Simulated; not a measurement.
Consider Zr$_{2}$N (slab).

Input

```
crystal:
  lattice:
    - [3.2174033418, 0.0, 0.0]
    - [-1.6087016709, 2.7863530283, 0.0]
    - [0.0, 0.0, 22.4910054321]
  atoms:
    - { symbol: Zr, position: [0.3333333333, 0.6666666667, 0.311035571] }
    - { symbol: Zr, position: [0.6666666667, 0.3333333333, 0.2000799837] }
    - { symbol: "N", position: [0.0, 0.0, 0.2555577773] }
    - { symbol: Zr, position: [0.0, 1.5, 0.5931706998] }
    - { symbol: Zr, position: [0.3333333333, 1.1666666667, 0.4822151126] }
    - { symbol: "N", position: [-0.3333333333, 0.8333333333, 0.5376929062] }
basis:
  ecutwfc: 420
kpoints:
  mp_grid: { grid: [12, 12, 1] }
hamiltonian:
  xc: pbe
  pseudopotentials: { kind: paw, paw: { folder: soft_1 } }
  dispersion: d3bj
scf:
  occupations: { method: gaussian, width: 0.1 }
output:
  forces: true
  eigenvalues: true
  write_density: true
  write_potential: true
  elf: true
  volumetric_format: npy
efield:
  axis: 3
  dipole_correction: true
  ramp_width: 0.04
```

Launched as:

```sh
dft run input.yaml --threads 1 --pin off --max-ram 3072MiB --backend cpu --events-out ev --progress --plain --runs-dir out
```

A point of a scan over the structure, not its minimum; not relaxed (largest force 1.3 eV/Å); PAW files of the earlier set (soft_1).

The calculation used DFT PBE+D3(BJ), scalar-relativistic, plane waves, PAW.

> What can the converged valence pseudo-density and electron localisation function tell about the bonding?

Zr–Zr (3.22 Å): the density is about 0.19 e/Å³ at the midpoint; the ELF is about 0.20 at the midpoint: no shared electron pair shows on this line.

> Does the calculation give a band gap?

It is gapless in this calculation (a metal or semimetal).

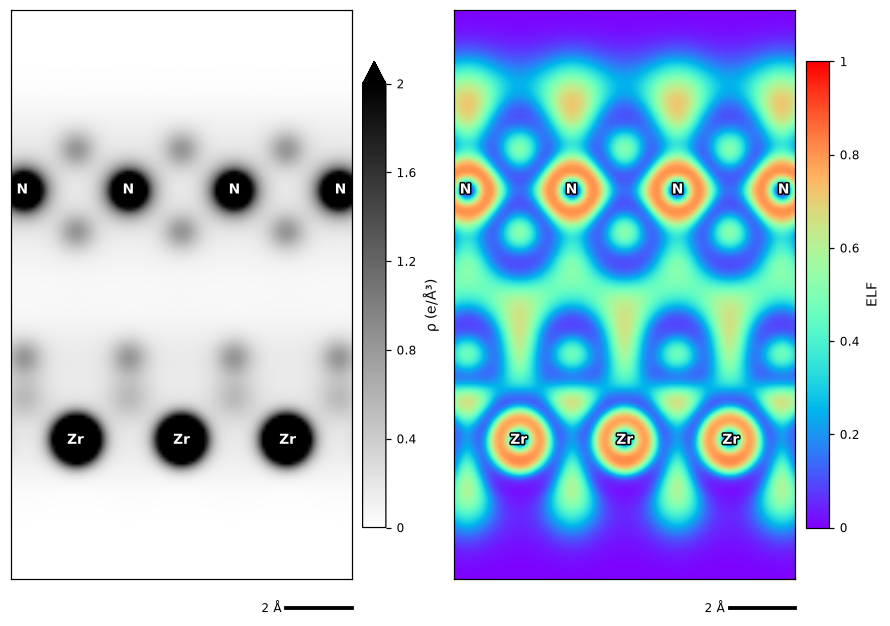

Computed valence pseudo-density and electron localisation function on the (100) plane of the calculation cell, a cut from vacuum to vacuum, in this order. Atoms just off the plane (Zr, 0.9 Å away and N, 0.9 Å away) can leave unmarked features too.

In a PAW calculation such maps are meaningful between the atoms, not at the nuclei.

Time and hardware: a run of the PBE+D3(BJ) single point behind this (6 atoms in its input) needed 44 s on one thread of Arm Neoverse V1, with a peak memory of 0.5 GiB. The host was shared with other jobs. The program was a development build.
